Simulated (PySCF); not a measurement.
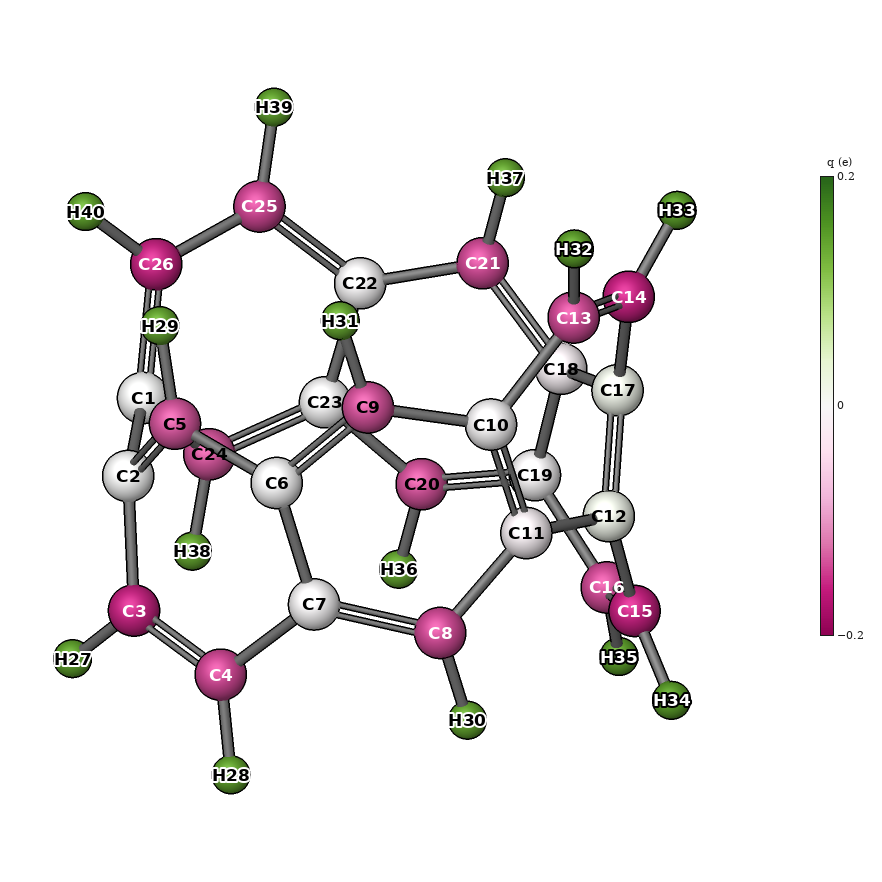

Atoms are coloured by their IAO charges. The geometry was computed by an optimisation with GFN2-xTB. No frequency run is at hand to confirm it as a minimum. Level of theory: B3LYP/6-31G*, gas phase (PySCF 2.14.0).

Give the IAO charges atom by atom.

```csv
atom,value (e)
C1,0.00
C2,0.00
C3,−0.16
C4,−0.14
C5,−0.13
C6,0.00
C7,0.00
C8,−0.14
C9,−0.14
C10,0.00
C11,−0.01
C12,0.01
C13,−0.14
C14,−0.16
C15,−0.16
C16,−0.14
C17,0.01
C18,−0.01
C19,0.00
C20,−0.14
C21,−0.14
C22,0.00
C23,0.00
C24,−0.13
C25,−0.14
C26,−0.16
H27,0.14
H28,0.14
H29,0.14
H30,0.14
H31,0.14
H32,0.15
H33,0.15
H34,0.15
H35,0.15
H36,0.14
H37,0.14
H38,0.14
H39,0.14
H40,0.14
```

Timing: the PySCF run behind this (40 atoms in its input) took 1.7 min of wall time on 2 threads of Arm Neoverse V1, with a peak memory of 1.6 GiB. The host was shared, so the time is rough.
